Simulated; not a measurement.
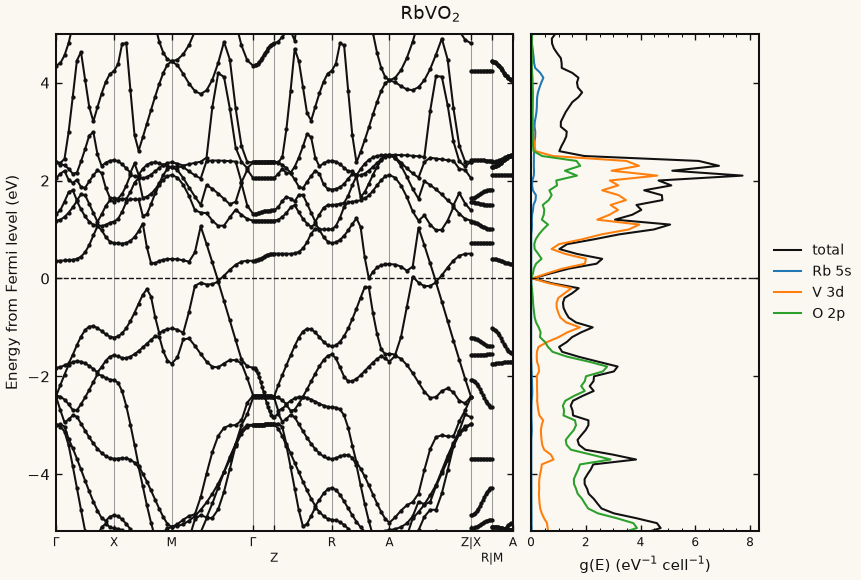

Band structure and density of states. Energies are counted from the Fermi level. The partial curves are projected on Löwdin-orthogonalised atomic shells.

What lattice type does the k path imply?

A primitive tetragonal lattice: the path Γ–X–M–Γ–Z–R–A–Z|X–R|M–A runs through the special points of its Brillouin zone.

System: RbVO2, space group P4/mmm, 4 atoms in the cell.

Method: DFT PBE, scalar-relativistic, plane waves, PAW, no spin polarisation, 18×18×6 k mesh, 420 eV cutoff, Gaussian smearing of 0.1 eV.

Is there a gap at the Fermi level?

A metal: bands cross the Fermi level along this path.

Which levels at R lie nearest to the Fermi level?

At R the nearest levels lie 1.39 eV below and 0.72 eV above the Fermi level.

Where is the tallest peak in the window, and which states make it?

The tallest peak in the window is at 2.1 eV; by projected weight it is V 3d (70 %) and O 2p (25 %).

The run has no spin polarisation, so a magnetic state may lie lower. The structure is an invented one, so it need not be a known or stable phase.

The run behind this (4 atoms in its input, 3 SCF iterations) needed 60 s on one thread of Arm Neoverse V1, with a peak memory of 0.6 GiB. Command: `dft run input.yaml --threads 1 --pin off --max-ram 2560MiB --backend cpu --events-out ev --progress --plain --runs-dir out`. The host was shared with other jobs. The program was a development build.
